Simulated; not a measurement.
# Ag3O4: a trial structure relaxed, part 2 of 3

Where does this trial cell of Ag3O4 go when cell and atoms are let free?

DFT PBE, scalar-relativistic, plane waves, PAW. The steps go on from the part before.

## Step 4: Rough relaxation on the coarse mesh

The input, input.yaml:

```yaml
crystal:
  lattice:
    - [4.28902957, 0.0, 0.0]
    - [0.0, 4.28902957, 0.0]
    - [0.0, 0.0, 4.28902957]
  atoms:
    - { symbol: Ag, position: [0.5, 0.5, 0.0] }
    - { symbol: Ag, position: [0.0, 0.5, 0.5] }
    - { symbol: Ag, position: [0.5, 0.0, 0.5] }
    - { symbol: O, position: [0.5, 0.5, 0.5] }
    - { symbol: O, position: [0.5, 0.0, 0.0] }
    - { symbol: O, position: [0.0, 0.5, 0.0] }
    - { symbol: O, position: [0.0, 0.0, 0.5] }
basis:
  ecutwfc: 420
kpoints:
  mp_grid: { grid: [4, 4, 4] }
hamiltonian:
  xc: pbe
scf:
  occupations: { method: gaussian, width: 0.1 }
  lower_state_search: "off"
output:
  forces: true
  stress: true
  eigenvalues: true
relax:
  adjacent_minimum: "off"
  f_tol: 0.04
  max_steps: 70
  cell: { stress_tol: 0.4 }
```

Run with:

```console
$ dft run input.yaml --threads 1 --pin off --max-ram 2048MiB --backend cpu --events-out ev --progress --plain --runs-dir out
```

Log:

```text
Warning: RAYON_NUM_THREADS=1 ignored (pool sized by the plan → 1); use --threads N
Engine: dft, aarch64-unknown-linux-gnu
Pseudopotentials: kind: paw
Pseudopotential: Ag, paw, valence charge 19, recommended cutoff 420 eV (normal), Ag.paw
Pseudopotential: O, paw, valence charge 6, recommended cutoff 420 eV (normal), O.paw
Functional definition: PBE
  parameter kappa = 0.804
  parameter beta = 0.06672455060314922
  exchange = pbe_x(kappa = kappa, mu = beta*pi^2/3)
  correlation = pbe_c(beta = beta)
Crystal: 7 atoms, lattice volume = 78.900 Å³
Basis set: ecut = 420 eV, 1551 PW (Γ), exchange–correlation on 60×60×60 points (8 copies of the dense FFT grid, shifted against one another)
Bands: 49, of which v1, the nominal top of the filled ones, is band 41 counted from 1 (40 counted from 0)
Symmetry: 48 space group operations
Space group: Pm-3m (ITA 221), of the structure as read, at distance tolerance 4.3e-5 Å
k-points: 10 of 64
Non-local potential: Ag, projectors of the file, l = 0: 3, l = 1: 2, l = 2: 2, l = 3: 1
Non-local potential: O, projectors of the file, l = 0: 2, l = 1: 2, l = 2: 1
PAW form: soft (Blöchl's): semilocal exchange-correlation on the pseudo side does not see the compensation charge
PAW one-centre angular grid: Ag, 590 points (default); XC on 64 Gauss nodes
PAW one-centre angular grid: O, 110 points (default); XC on 64 Gauss nodes
Initial density: superposition of atomic densities (neutral atoms: chi_scale 0, normalization atom), corrected by the library's trained network
Initial wavefunctions: pseudopotential atomic-orbital guess
Functional: x = pbe(κ = 0.804, μ = 0.2195149727645171), c = pbe(β = 0.06672455060314922)
SCF iter   1: F=—  HF=-25028.777248 eV  |F-HF|=—  |Δ(HF+E_count)|=         —  Δρ=1.69e-2  dr2=2.35e-1  ethr=1.77e-3  ⟨swp⟩=5.3  Hψ=1669  notcnv=0  defer=6
preconditioner: auto → LDOS  [insulator: Δε(μ)=0.195 eV  Ē_g=12.422 eV  σ=0.100 eV  W_gap=0.70  n_scr=26 (ndim 8)  ℏωp=31.6 eV  f_vac=0.058  D(μ)=3.18/eV (n_scr^D=26)  ε∞_Penn≈7.5  β→1.0]
SCF iter   2: F=—  HF=-25028.783425 eV  |F-HF|=—  |Δ(HF+E_count)|=   6.18e-3  Δρ=2.02e-2  dr2=3.50e-1  ethr=2.90e-4  ⟨swp⟩=2.2  Hψ=861  notcnv=0  defer=26
SCF iter   3: F=—  HF=-25028.738263 eV  |F-HF|=—  |Δ(HF+E_count)|=   4.52e-2  Δρ=1.43e-3  dr2=1.44e-3  ethr=2.90e-4  ⟨swp⟩=2.0  Hψ=579  notcnv=0  defer=26
SCF iter   4: F=—  HF=-25028.738337 eV  |F-HF|=—  |Δ(HF+E_count)|=   7.43e-5  Δρ=7.52e-4  dr2=4.26e-4  ethr=1.78e-6  ⟨swp⟩=1.9  Hψ=670  notcnv=0  defer=25
SCF iter   5: F=—  HF=-25028.738271 eV  |F-HF|=—  |Δ(HF+E_count)|=   6.58e-5  Δρ=2.57e-4  dr2=3.65e-5  ethr=5.26e-7  ⟨swp⟩=2.6  Hψ=689  notcnv=0  defer=25
SCF iter   6: F=—  HF=-25028.736613 eV  |F-HF|=—  |Δ(HF+E_count)|=   1.66e-3  Δρ=5.44e-5  dr2=1.44e-6  ethr=4.51e-8  ⟨swp⟩=2.0  Hψ=751  notcnv=0  defer=25
SCF iter   7: F=-25028.736613 eV  HF=-25028.736613 eV  |F-HF|=3.82e-8  |Δ(HF+E_count)|=   2.59e-7  Δρ=1.19e-5  dr2=3.76e-8  ethr=1.23e-10  ⟨swp⟩=8.2  Hψ=2406  notcnv=0
SCF 1 converged in 7 iterations: F = -25028.736613 eV  dr2 = 3.76e-8
relax step   1: F+E_penalty+E_count = -25028.73661280 eV  Δ(F+E_penalty+E_count) = +0.000e0 eV  max|allowed force component| = 6.424e-29 eV/Å  Δτ_max = 0.0000 Å  P = +22.680 GPa  Ω = 78.900 Å³  (7 SCF iters, dr2 threshold 1.00e-7 eV, accepted)
Crystal: 7 atoms, lattice volume = 86.900 Å³
Basis set: ecut = 420 eV, 1743 PW (Γ), exchange–correlation on 60×60×60 points (8 copies of the dense FFT grid, shifted against one another)
Initial density: handed on by an earlier stage of this run
Initial wavefunctions: those handed on with the density
iter 1 solved again at ethr=3.79e-4 eV; its pass at ethr=3.10e-3 eV (dr2=3.07e-1 eV) is discarded
SCF iter   1: F=—  HF=-25029.374602 eV  |F-HF|=—  |Δ(HF+E_count)|=         —  Δρ=1.94e-2  dr2=3.08e-1  ethr=3.79e-4  ⟨swp⟩=1.2  Hψ=2032  notcnv=0
preconditioner: auto → LDOS  [metal: Δε(μ)=0.039 eV  Ē_g=11.656 eV  σ=0.100 eV  W_gap=0.21  n_scr=26 (ndim 8)  ℏωp=30.1 eV  f_vac=0.077  D(μ)=5.82/eV (n_scr^D=80)  β→1.0]
SCF iter   2: F=—  HF=-25029.329153 eV  |F-HF|=—  |Δ(HF+E_count)|=   4.54e-2  Δρ=8.52e-3  dr2=5.89e-2  ethr=3.79e-4  ⟨swp⟩=2.0  Hψ=657  notcnv=0
SCF iter   3: F=—  HF=-25029.323227 eV  |F-HF|=—  |Δ(HF+E_count)|=   5.93e-3  Δρ=4.91e-3  dr2=1.55e-2  ethr=7.27e-5  ⟨swp⟩=2.1  Hψ=778  notcnv=0
SCF iter   4: F=—  HF=-25029.319530 eV  |F-HF|=—  |Δ(HF+E_count)|=   3.70e-3  Δρ=1.34e-3  dr2=1.54e-3  ethr=1.92e-5  ⟨swp⟩=2.0  Hψ=789  notcnv=0
SCF iter   5: F=—  HF=-25029.319328 eV  |F-HF|=—  |Δ(HF+E_count)|=   2.02e-4  Δρ=2.83e-4  dr2=7.97e-5  ethr=1.90e-6  ⟨swp⟩=2.6  Hψ=824  notcnv=0
SCF iter   6: F=—  HF=-25029.318112 eV  |F-HF|=—  |Δ(HF+E_count)|=   1.22e-3  Δρ=4.03e-5  dr2=1.12e-6  ethr=9.84e-8  ⟨swp⟩=2.0  Hψ=726  notcnv=0
SCF iter   7: F=-25029.318112 eV  HF=-25029.318112 eV  |F-HF|=1.35e-8  |Δ(HF+E_count)|=   4.61e-9  Δρ=7.81e-6  dr2=2.18e-8  ethr=8.64e-10  ⟨swp⟩=8.0  Hψ=1982  notcnv=0
SCF 2 converged in 7 iterations: F = -25029.318112 eV  dr2 = 2.18e-8
relax step   2: F+E_penalty+E_count = -25029.31811161 eV  Δ(F+E_penalty+E_count) = -5.815e-1 eV  max|allowed force component| = 6.020e-29 eV/Å  Δτ_max = 0.0000 Å  P = +3.528 GPa  Ω = 86.900 Å³  energy of the carried Pulay correction = -3.179e-2 eV  (7 SCF iters, dr2 threshold 7.00e-7 eV, accepted)
Crystal: 7 atoms, lattice volume = 88.553 Å³
iter 1 solved again at ethr=1.32e-5 eV; its pass at ethr=3.10e-3 eV (dr2=1.07e-2 eV) is discarded
SCF iter   1: F=—  HF=-25029.336179 eV  |F-HF|=—  |Δ(HF+E_count)|=         —  Δρ=3.69e-3  dr2=1.09e-2  ethr=1.32e-5  ⟨swp⟩=1.1  Hψ=1965  notcnv=0
preconditioner: auto → LDOS  [metal: Δε(μ)=0.039 eV  Ē_g=11.428 eV  σ=0.100 eV  W_gap=0.22  n_scr=26 (ndim 8)  ℏωp=29.8 eV  f_vac=0.077  D(μ)=5.82/eV (n_scr^D=56)  β→1.0]
SCF iter   2: F=—  HF=-25029.334614 eV  |F-HF|=—  |Δ(HF+E_count)|=   1.56e-3  Δρ=1.62e-3  dr2=1.89e-3  ethr=1.32e-5  ⟨swp⟩=1.9  Hψ=512  notcnv=0
SCF iter   3: F=—  HF=-25029.334395 eV  |F-HF|=—  |Δ(HF+E_count)|=   2.19e-4  Δρ=8.38e-4  dr2=5.21e-4  ethr=2.33e-6  ⟨swp⟩=2.3  Hψ=752  notcnv=0
SCF iter   4: F=—  HF=-25029.333207 eV  |F-HF|=—  |Δ(HF+E_count)|=   1.19e-3  Δρ=2.31e-4  dr2=3.80e-5  ethr=6.43e-7  ⟨swp⟩=2.0  Hψ=731  notcnv=0
SCF iter   5: F=—  HF=-25029.333200 eV  |F-HF|=—  |Δ(HF+E_count)|=   6.81e-6  Δρ=4.42e-5  dr2=1.22e-6  ethr=4.70e-8  ⟨swp⟩=2.1  Hψ=750  notcnv=0
SCF iter   6: F=-25029.333201 eV  HF=-25029.333201 eV  |F-HF|=4.75e-8  |Δ(HF+E_count)|=   3.90e-7  Δρ=6.94e-6  dr2=5.37e-8  ethr=8.64e-10  ⟨swp⟩=5.2  Hψ=1849  notcnv=0
SCF 3 converged in 6 iterations: F = -25029.333201 eV  dr2 = 5.37e-8
relax step   3: F+E_penalty+E_count = -25029.33320061 eV  Δ(F+E_penalty+E_count) = -1.509e-2 eV  max|allowed force component| = 8.745e-29 eV/Å  Δτ_max = 0.0000 Å  P = +0.645 GPa  Ω = 88.553 Å³  energy of the carried Pulay correction = -3.798e-2 eV  (6 SCF iters, dr2 threshold 7.00e-7 eV, accepted)
[... 9 lines left out ...]
relax step   4: F+E_penalty+E_count = -25029.33258839 eV  Δ(F+E_penalty+E_count) = +6.122e-4 eV  max|allowed force component| = 5.092e-29 eV/Å  Δτ_max = 0.0000 Å  P = +0.025 GPa  Ω = 88.931 Å³  energy of the carried Pulay correction = -3.938e-2 eV  (5 SCF iters, dr2 threshold 7.00e-7 eV, accepted)
[... 11 lines left out ...]
relax step   5: F+E_penalty+E_count = -25029.40379740 eV  Δ(F+E_penalty+E_count) = -7.121e-2 eV  max|allowed force component| = 2.819e-29 eV/Å  Δτ_max = 0.0000 Å  P = +1.146 GPa  Ω = 88.931 Å³  stress off target by 1.15e0 GPa  SCF on the basis re-selected at this cell (its energy is not comparable with the rows above)  (7 SCF iters)
[... 10 lines left out ...]
relax step   6: F+E_penalty+E_count = -25029.40396052 eV  Δ(F+E_penalty+E_count) = -1.631e-4 eV  max|allowed force component| = 1.234e-29 eV/Å  Δτ_max = 0.0000 Å  P = +0.120 GPa  Ω = 89.635 Å³  energy of the carried Pulay correction = -2.599e-3 eV  (5 SCF iters, dr2 threshold 7.00e-7 eV, accepted)
iter 1 solved again at ethr=6.61e-8 eV; its pass at ethr=3.10e-3 eV (dr2=5.36e-5 eV) is discarded
SCF iter   1: F=—  HF=-25029.407499 eV  |F-HF|=—  |Δ(HF+E_count)|=         —  Δρ=6.93e-5  dr2=1.04e-6  ethr=6.61e-8  ⟨swp⟩=4.0  Hψ=3056  notcnv=0
preconditioner: auto → LDOS  [metal: Δε(μ)=0.050 eV  Ē_g=11.325 eV  σ=0.100 eV  W_gap=0.28  n_scr=26 (ndim 8)  ℏωp=29.6 eV  f_vac=0.077  D(μ)=5.86/eV (n_scr^D=80)  β→1.0]
SCF iter   2: F=—  HF=-25029.406465 eV  |F-HF|=—  |Δ(HF+E_count)|=   1.03e-3  Δρ=3.18e-5  dr2=3.66e-7  ethr=1.29e-9  ⟨swp⟩=2.0  Hψ=902  notcnv=0
SCF iter   3: F=—  HF=-25029.406465 eV  |F-HF|=—  |Δ(HF+E_count)|=   4.99e-8  Δρ=1.01e-5  dr2=3.30e-8  ethr=4.52e-10  ⟨swp⟩=2.0  Hψ=774  notcnv=0
SCF iter   4: F=—  HF=-25029.406465 eV  |F-HF|=—  |Δ(HF+E_count)|=   2.48e-8  Δρ=3.03e-6  dr2=5.92e-9  ethr=4.07e-11  ⟨swp⟩=2.8  Hψ=966  notcnv=0
SCF iter   5: F=-25029.406465 eV  HF=-25029.406465 eV  |F-HF|=8.88e-10  |Δ(HF+E_count)|=   1.68e-9  Δρ=1.15e-6  dr2=1.20e-9  ethr=5.53e-12  ⟨swp⟩=5.1  Hψ=1742  notcnv=0
SCF 7 converged in 5 iterations: F = -25029.406465 eV  dr2 = 1.20e-9
relax step   7: F+E_penalty+E_count = -25029.40646510 eV  Δ(F+E_penalty+E_count) = -2.505e-3 eV  max|allowed force component| = 1.689e-29 eV/Å  Δτ_max = 0.0000 Å  P = +0.130 GPa  Ω = 89.635 Å³  stress off target by 1.30e-1 GPa  SCF on the basis re-selected at this cell (its energy is not comparable with the rows above)  (5 SCF iters)
basis re-selected at this cell: Δ(F+E_penalty+E_count) = -2.505e-3 eV, ΔP = +0.010 GPa vs the last step (what re-selecting the basis moved, of the pressure what is left beyond the Pulay correction that the steps carried, after the strain that the cell walked since its last selection, with what the two solves' SCF thresholds leave and, on support functions, any second-order correction that the steps lacked; it is no measure of the basis error at this ecutwfc). This SCF's stress stands 1.30e-1 GPa from its target on what of the cell is left free (relax.cell.stress_tol is 4.00e-1 GPa) and its largest allowed force component is 1.69e-29 eV/Å (relax.f_tol is 4.00e-2 eV/Å): within both
SCF converged after 5 iterations
Free energy (F): -25029.406465 eV
Harris-Foulkes:  -25029.406465 eV  (|F-HF|=8.88e-10)
Internal energy: -25029.377139 eV  (E = F + TS)
E sigma→0 (E₀):  -25029.391802 eV
Entropy (-TS):   -0.029327 eV (-4.190 meV/atom)
Fermi energy:    10.435372 eV
--- Per-component energies (eV) ---
  E_band       = -986.890388
  E_kinetic    = 2257.677009
  E_local      = -9388.100803  (includes V_loc(G=0)·N_el)
  E_nonlocal   = 437.051329
  E_hartree    = 4071.144421
  E_xc         = -841.592816
  E_vxc        = -1070.481946  (∫ρ·V_xc dr)
  E_paw        = -12330.986774  (= ΣΔE_a)
  E_vpaw       = -1365.332007  (= ΣTr[D̂ρ^β])
  E_aug_tail   = 0.010283  (compensation charges beyond the density's cutoff)
  E_ewald      = -9234.579789
  E_smearing   = -0.029327  (= −TS)
  E_closure    = 0.000000  (closes the sum)
  Σ components = -25029.406465   (vs F -25029.406465, Δ=0.00e0)
--- Forces (eV/Å), atoms counted from 1 ---
  atom   1  Ag     0.00000000     0.00000000     0.00000000
  atom   2  Ag    -0.00000000    -0.00000000    -0.00000000
  atom   3  Ag    -0.00000000     0.00000000    -0.00000000
  atom   4  O     -0.00000000     0.00000000     0.00000000
  atom   5  O      0.00000000     0.00000000    -0.00000000
  atom   6  O     -0.00000000     0.00000000     0.00000000
  atom   7  O     -0.00000000    -0.00000000    -0.00000000
  max |Σ_I F_I| component: 1.45e-29 eV/Å
--- Stress (GPa, compression-positive) ---
        0.129811      -0.000000       0.000000
       -0.000000       0.129811       0.000000
        0.000000       0.000000       0.129811
  P = ⅓ Tr σ = 0.1298 GPa (1.298 kbar)
--- Band table (eV; the first three rows and the last of 10) ---
  k-point 0: bands = ["-80.9732", "-80.9689", "-80.9689", "-44.4678", "-44.4678", "-44.4678", "-44.4597", "-44.4597", "-44.4597", "-44.3780", "-44.3780", "-44.3780", "-7.9692", "-6.7580", "-6.3452", "-6.3452", "5.9493", "5.9493", "5.9493", "5.9921", "5.9921", "5.9921", "7.0957", "7.0957", "7.0957", "7.1007", "7.1007", "7.3787", "7.7693", "7.7693", "7.7898", "7.7898", "7.7898", "7.9755", "7.9755", "7.9755", "8.0119", "8.0259", "8.0259", "8.0259", "9.6377", "9.6377", "9.6377", "12.5860", "17.2898", "17.2898", "21.1514", "21.1514", "21.1514"]
  k-point 1: bands = ["-80.9726", "-80.9695", "-80.9689", "-44.4662", "-44.4662", "-44.4660", "-44.4604", "-44.4604", "-44.4598", "-44.3801", "-44.3789", "-44.3789", "-7.8770", "-6.6792", "-6.3851", "-6.2699", "5.0166", "5.6682", "5.6881", "5.6881", "5.9030", "5.9500", "5.9500", "5.9932", "6.9673", "6.9673", "7.0454", "7.1407", "7.5503", "7.6555", "7.6555", "7.7901", "7.8699", "8.2423", "8.2423", "8.3807", "8.3807", "8.6785", "9.1544", "9.4984", "9.5400", "9.8193", "9.8193", "13.8734", "17.4079", "18.0969", "20.9034", "21.1743", "21.1743"]
  k-point 2: bands = ["-80.9718", "-80.9703", "-80.9689", "-44.4642", "-44.4638", "-44.4638", "-44.4618", "-44.4618", "-44.4600", "-44.3822", "-44.3798", "-44.3798", "-7.7794", "-6.5416", "-6.4861", "-6.1920", "4.4451", "4.8223", "5.1396", "5.5300", "5.5300", "5.8437", "5.8437", "6.0417", "6.8376", "6.8376", "6.9906", "7.1818", "7.5071", "7.6689", "7.6689", "7.7904", "7.8796", "8.4347", "8.4347", "8.6367", "8.6367", "8.9878", "9.4253", "9.7087", "9.9967", "9.9967", "10.1824", "15.9530", "16.5018", "19.2570", "21.2699", "21.2699", "21.7198"]
  k-point 9: bands = ["-80.9703", "-80.9703", "-80.9703", "-44.4779", "-44.4779", "-44.4779", "-44.4461", "-44.4461", "-44.4461", "-44.4149", "-44.3658", "-44.3658", "-7.4694", "-6.2022", "-6.2022", "-6.2022", "3.6853", "3.6853", "3.6853", "4.6527", "4.6527", "4.6527", "4.9632", "4.9632", "4.9632", "5.1598", "7.0450", "7.0450", "7.4742", "7.4742", "7.4742", "8.3473", "8.3473", "8.3473", "9.9085", "10.4049", "10.4049", "11.5242", "11.5242", "11.5242", "11.8873", "11.8873", "11.8873", "16.5791", "17.7802", "17.7802", "17.7802", "20.0261", "20.0261"]
--- Relaxed structure (5 steps of the walk, 5 accepted, 2 SCFs on fresh bases) ---
  F+E_penalty+E_count = -25029.40646510 eV   max|allowed force component| = 1.689e-29 eV/Å   (the final SCF, on the basis selected at the relaxed cell)
  cell:  # Å, volume = 89.6354 Å³
    - [4.475345448175282, -1.5246945393065606e-34, 1.0592614694129797e-33]
    - [-2.7203760464469703e-33, 4.475345448175282, 0.0]
    - [5.4568015090971685e-34, 0.0, 4.475345448175282]
  atoms:
    - { symbol: Ag, position: [0.5, 0.5, -4.17630482098242e-37] }
    - { symbol: Ag, position: [-1.2027757885946379e-36, 0.5, 0.5] }
    - { symbol: Ag, position: [0.5, -6.68208772009036e-38, 0.5] }
    - { symbol: O, position: [0.5, 0.5, 0.5] }
    - { symbol: O, position: [0.5, 1.6705219282592068e-37, 5.011565783629213e-38] }
    - { symbol: O, position: [2.5391933310891913e-36, 0.5, 1.6705219283862316e-37] }
    - { symbol: O, position: [2.5391933311743135e-36, -5.3456701707927926e-37, 0.5] }
```

Run time: 14 s. Hardware: 1 thread of Arm Neoverse V2, shared host; peak memory 0.35 GiB.

The steps of the relaxation:

```csv
step,E - E(step 1) (eV/cell),largest force component (eV/Å),pressure (GPa),volume (Å³)
1,0.0000,0.0000,22.68,78.90
2,-0.5815,0.0000,3.53,86.90
3,-0.5966,0.0000,0.64,88.55
4,-0.5960,0.0000,0.03,88.93
5,-0.6672,0.0000,1.15,88.93
6,-0.6673,0.0000,0.12,89.64
7,-0.6699,0.0000,0.13,89.64
```

Step 1 is the start. Steps 5, 7 each repeat the geometry before them on a plane-wave basis chosen anew, so the energy can jump there without any move.

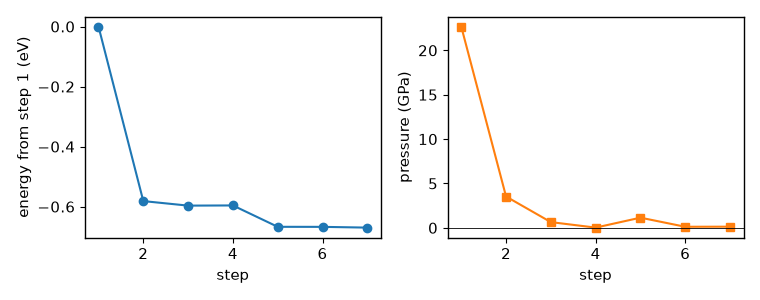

Energy and pressure along the relaxation.

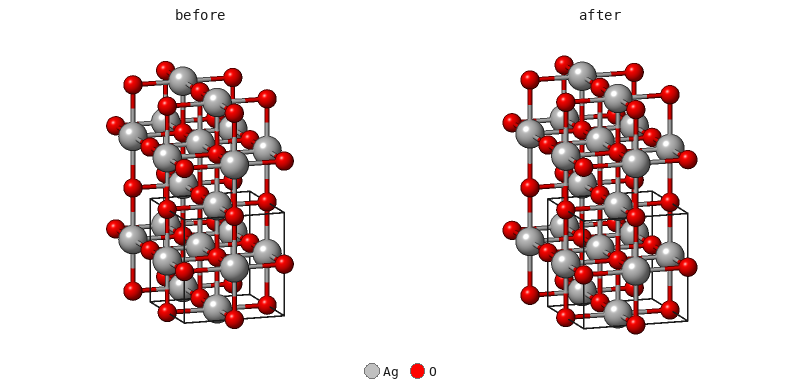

Before and after, at one scale.

|  | before | after | change |
| --- | --- | --- | --- |
| a (Å) | 4.289 | 4.475 | +4.3 % |
| b (Å) | 4.289 | 4.475 | +4.3 % |
| c (Å) | 4.289 | 4.475 | +4.3 % |
| volume (Å³/atom) | 11.27 | 12.81 | +13.6 % |
| shortest distance (Å) | 2.145 | 2.238 | +4.3 % |
| space group (0.01 Å) | Pm-3m | Pm-3m | same |

The run keeps the 48 symmetry operations of the start, so it could not have lowered the symmetry.

## Step 5: Spin check on a coarse mesh

The input, input.yaml:

```yaml
crystal:
  lattice:
    - [4.4753454482, 0.0, 0.0]
    - [0.0, 4.4753454482, 0.0]
    - [0.0, 0.0, 4.4753454482]
  atoms:
    - { symbol: Ag, position: [0.5, 0.5, 0.0], spin: 1.0 }
    - { symbol: Ag, position: [0.0, 0.5, 0.5], spin: 1.0 }
    - { symbol: Ag, position: [0.5, 0.0, 0.5], spin: 1.0 }
    - { symbol: O, position: [0.5, 0.5, 0.5] }
    - { symbol: O, position: [0.5, 0.0, 0.0] }
    - { symbol: O, position: [0.0, 0.5, 0.0] }
    - { symbol: O, position: [0.0, 0.0, 0.5] }
basis:
  ecutwfc: 420
kpoints:
  mp_grid: { grid: [4, 4, 4] }
hamiltonian:
  xc: pbe
scf:
  occupations: { method: gaussian, width: 0.1 }
  lower_state_search: "off"
output:
  forces: true
  stress: true
  eigenvalues: true
  populations: true
magnetization:
  spin_polarized: true
```

Run with:

```console
$ dft run input.yaml --threads 1 --pin off --max-ram 2048MiB --backend cpu --events-out ev --progress --plain --runs-dir out
```

Log (excerpt; [...] marks lines left out):

```text
[...]
SCF converged after 20 iterations
Magnetization: -0.0000 μB (40.5000 up, 40.5000 down)
Absolute magnetization: 0.0000 μB (∫|ρ↑−ρ↓|, with the PAW one-centre terms)
Spin contamination: 0.0000 ħ² per cell (⟨S²⟩ above its minimum at these occupations)
[...]
Free energy (F): -25029.406465 eV
[...]
E sigma→0 (E₀):  -25029.391802 eV
Entropy (-TS):   -0.029327 eV (-4.190 meV/atom)
Fermi energy:    10.435375 eV
[...]
        0.000000       0.000000       0.129662
  P = ⅓ Tr σ = 0.1297 GPa (1.297 kbar)
--- Band table (eV; the first three rows and the last of 20) ---
[...]
--- Löwdin populations: 7 sites ---
  site symbol       q [e]    m [muB]
     0     Ag     17.8752    -0.0000
     1     Ag     17.8752    -0.0000
     2     Ag     17.8752    -0.0000
     3      O      6.8447     0.0000
     4      O      6.7303    -0.0000
     5      O      6.7303    -0.0000
     6      O      6.7303    -0.0000
  spilling = 0.004183 (of n_electrons = 81.000000)
```

Wall time 8.5 s (1 thread of Arm Neoverse V2, shared host); peak memory 0.36 GiB.

Per atom:

| atom | Löwdin electrons |
| --- | --- |
| Ag1 | 17.88 |
| Ag2 | 17.88 |
| Ag3 | 17.88 |
| O4 | 6.84 |
| O5 | 6.73 |
| O6 | 6.73 |
| O7 | 6.73 |

The Löwdin counts miss 0.34 of the 81 electrons, which the atomic orbitals do not span, so they are no charges.

The same cell is solved with trial moments on Ag. The largest site moment that stays is 0.00 μB and the cell's total 0.00 μB. The workflow keeps spin only above 0.25 μB on a site, so the next run goes without spin.

[end of part 2 of 3]
